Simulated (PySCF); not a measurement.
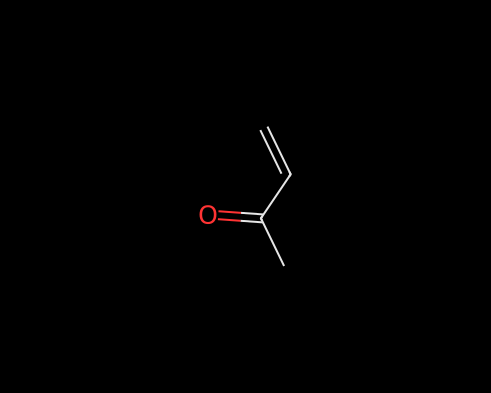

Simulated data, not a measurement (program: PySCF).

A structural formula.

**Write the SMILES.**

C=CC(C)=O

**Give the formula, hydrogens included.**

C4H6O.

**An optimisation with PBE0-D3(BJ)/def2-SVP gave a structure of which point group?**

Cs. Other conformers may differ.

Run time: the PBE0-D3(BJ)/def2-SVP geometry optimisation behind this (11 atoms in its input) took 24 s of wall time on one thread of Arm Neoverse V2, with a peak memory of 0.4 GiB. The host was shared with other jobs, which can slow a run.
